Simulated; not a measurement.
# 2H-MoSSe bilayer, 2H (AA') from above and from the side

2H-MoSSe bilayer, 2H (AA'); a = 3.214 Å in the plane. This is the relaxed structure, by PBE with D3(BJ) dispersion.

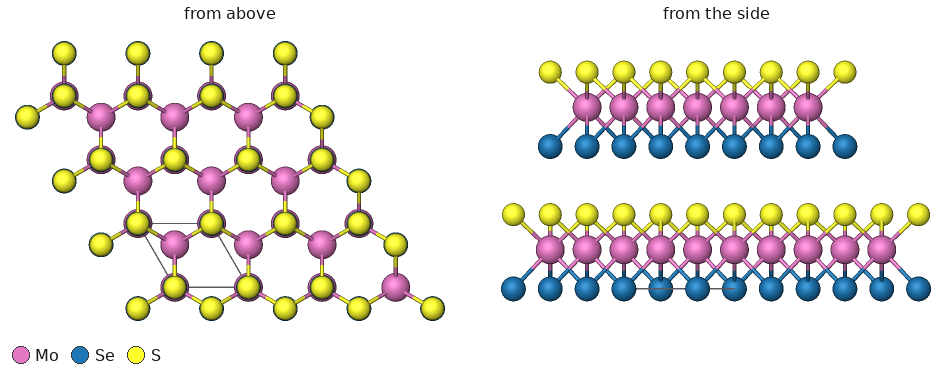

Two layers lie on one another. The gap between them, from the highest nuclei of one to the lowest of the next, measures 2.97 Å, and no bonds cross it. The closest atoms on its two sides are 3.50 Å apart. Each Mo has three Se and three S neighbours, 2.41–2.52 Å away, at the corners of a trigonal prism. Seen from above, the lower neighbours of Mo hide right under the upper ones, as in any trigonal prism that stands upright.

Run time: 5 min on 2 threads of AMD EPYC (Zen 3), shared host (cell relaxation, PBE-D3(BJ), MoSeS, 6 atoms, k-mesh 12×12×1, cutoff 420 eV).
